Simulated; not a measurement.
**GaH$_{2}$ClO (charge −1): single-point calculation**

The run: single-point calculation of GaH$_{2}$ClO, charge −1, multiplicity 2. Method and program: MP2/def2-TZVPP, UHF.

The geometry was optimised with B3LYP/def2-SVP.

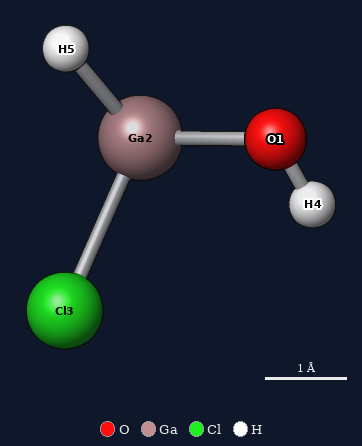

Fig. 1: The structure as given in the input (ball-and-stick view, seen on its broad side; atoms are numbered from 1 in the order of the input). Sticks mark near contacts.

Results in brief

- outcome: converged
- total energy: −2459.585949 hartree
- SCF energy: −2458.921371 hartree
- MP2 energy: −2459.585949 hartree
- correlation energy: −0.664578 hartree
- basis functions: 149
- ⟨S²⟩: 0.755
- SCF solution under orbital rotations: stable
- hardware: 1 thread of Arm Neoverse V2, 128 GiB of memory available, shared host
- wall time: 6 s
- peak memory: 0.33 GiB

The input
```yaml
crystal:
  periodic: [false, false, false]
  atoms:
    - {symbol: O, position_ang: [-1.069417, 0.514960, -0.672777]}
    - {symbol: Ga, position_ang: [0.268606, 0.289078, 0.622162]}
    - {symbol: Cl, position_ang: [1.025549, -1.931875, 0.398910]}
    - {symbol: H, position_ang: [-1.670144, -0.238417, -0.598051]}
    - {symbol: H, position_ang: [1.495407, 1.292554, 0.208256]}
basis:
  gaussian: {orbitals: def2-TZVPP}
correlation: {method: mp2, frozen_orbitals: {Cl: 5, Ga: 9, H: 0, O: 1}}
total_charge: -1
magnetization: {spin_polarized: true, initial_magnetization: 1}
```

Run as:
```bash
dft run job.yaml --threads 1 --pin off --max-ram 3480MiB --events-out events.jsonl --progress --plain --runs-dir runs
```

What the program printed
```
Functional definition: HF
  name "HF"
  exchange = exact_x
  correlation = 0
929 factors; integrals over basis functions are off by at most 8.9e-4 eV
mean field evaluation 1: about -66909.1316 eV, gradient 1.5e1 eV
mean field evaluation 2: about -66909.1391 eV, gradient 1.5e1 eV
mean field evaluation 4: about -66910.5670 eV, gradient 2.5e0 eV
mean field evaluation 8: about -66910.6579 eV, gradient 2.1e-1 eV
mean field -66910.65917438 eV, -2458.9213709846 hartree, gradient 1.8e-6 eV, S^2 0.754991; 0 other end points of the search recorded, 0 dependent functions left out
15 core orbitals not correlated: weight in the atoms' cores, before any rotation towards them, 1.000 or more for the frozen orbitals, at most 0.000 for the correlated occupied ones
reference -66910.65917438 eV, -2458.9213709846 hartree; 15, 14 occupied and 119, 120 virtual orbitals, 929 factors
second order -18.08409167 eV of doubles, -0.00000000 eV of singles
Total energy: -66928.74326605 eV, -2459.5859490957 hartree
```
